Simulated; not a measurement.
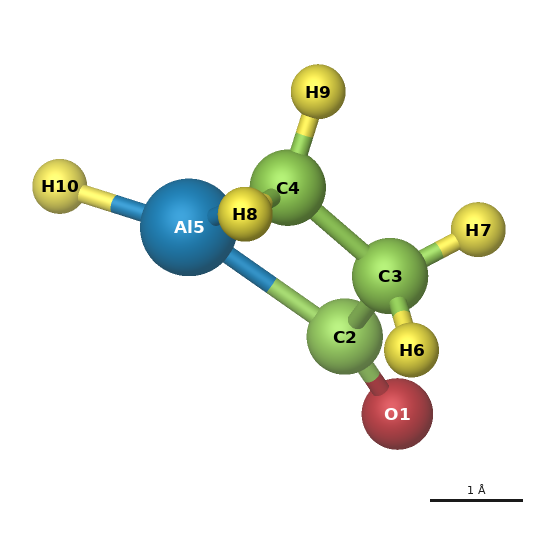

The view is orthographic, and the bar gives the scale. The geometry was computed by an optimisation with PBE-D4/def2-SVP. No frequency run is at hand to confirm it as a minimum.

Write Cartesian coordinates in Å in the frame of the picture: x to the right, y up, z towards the viewer, origin at the mean of the atomic positions.

```xyz
10
C3H5AlO
O    0.93  -1.78  -1.64
C    0.36  -0.93  -1.00
C    0.85  -0.27   0.33
C   -0.27   0.70   0.79
Al  -1.35   0.26  -0.83
H    1.09  -1.08   1.06
H    1.82   0.24   0.11
H   -0.73   0.41   1.75
H    0.07   1.75   0.90
H   -2.76   0.71  -1.48
```

Run time: the run behind this (10 atoms in its input) needed 20 s of wall time on 2 threads of Intel Xeon Platinum 8259CL. The host was shared, and the program was a development build.
